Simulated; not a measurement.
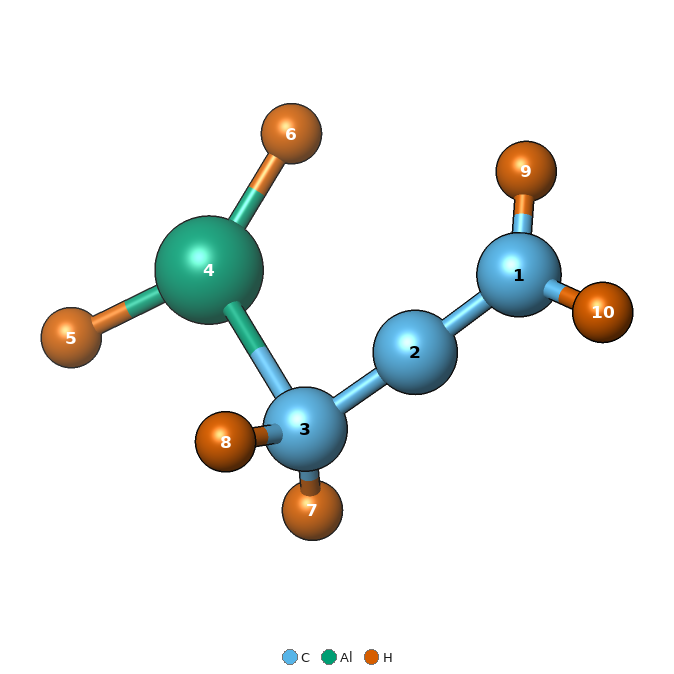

Atoms carry their numbers in the input. Charge +1, singlet. Computed geometry: PBE0-D4/def2-TZVP optimisation. No frequency run is at hand to confirm it as a minimum.

What are the angles C2–C1–H9, C2–C1–H10, C1–C2–C3, C2–C3–Al4, C2–C3–H7, Al4–C3–H7, C3–Al4–H5, C3–Al4–H6?

```tsv
angle	degrees
C2–C1–H9	122.0
C2–C1–H10	119.6
C1–C2–C3	177.6
C2–C3–Al4	93.4
C2–C3–H7	119.5
Al4–C3–H7	99.3
C3–Al4–H5	103.2
C3–Al4–H6	116.1
```

Time and hardware: the PBE0-D4/def2-TZVP run behind this (10 atoms in its input) needed 29 s on 2 threads of Arm Neoverse V2. The host was shared, so the time is rough. The program was a development build.
